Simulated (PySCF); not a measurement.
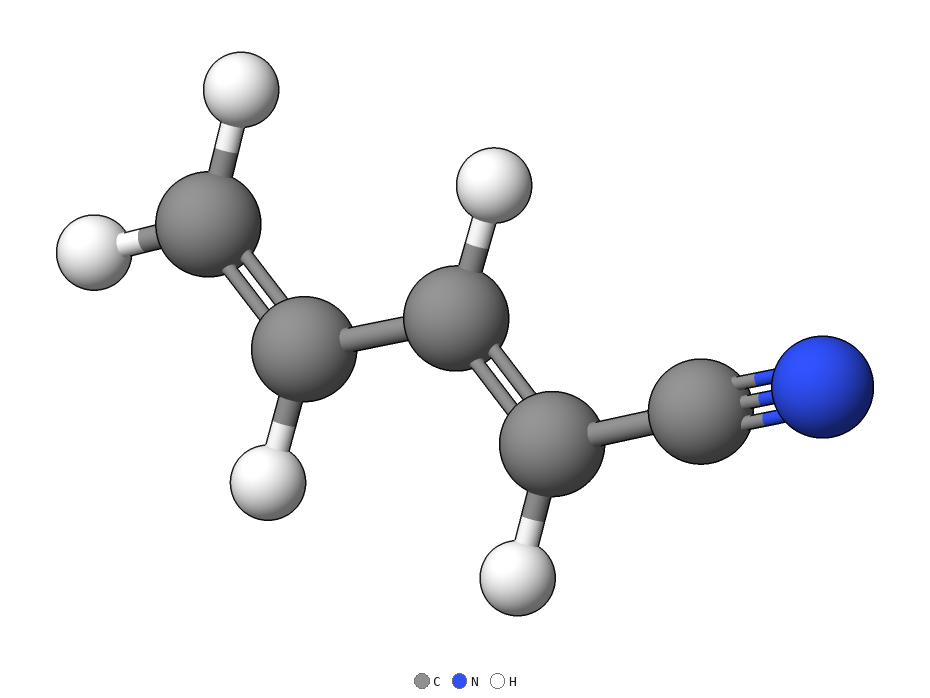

The picture comes from a calculation with PySCF.

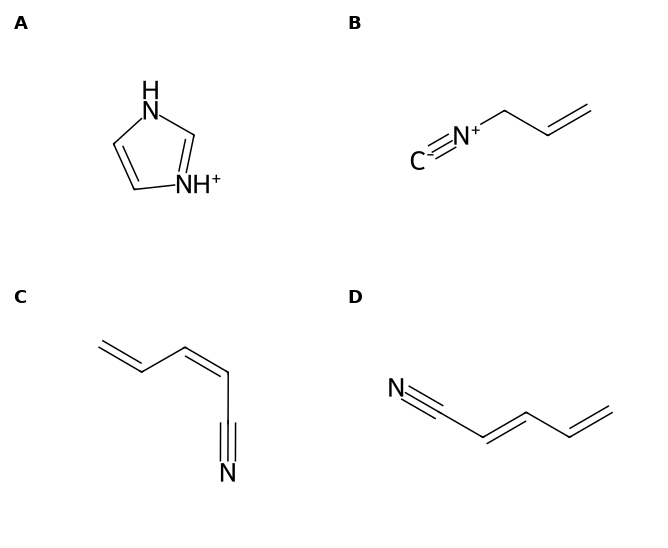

Which structural formula matches the 3D model?

Answer. D, `C=C/C=C/C#N`.

Timing: 4 timed runs behind this (inputs of 10 to 11 atoms) took 17 to 26 s of wall time each, on one thread of various AMD EPYC, Arm Neoverse and Intel Xeon processors. The hosts were shared with other jobs, which can slow a run.
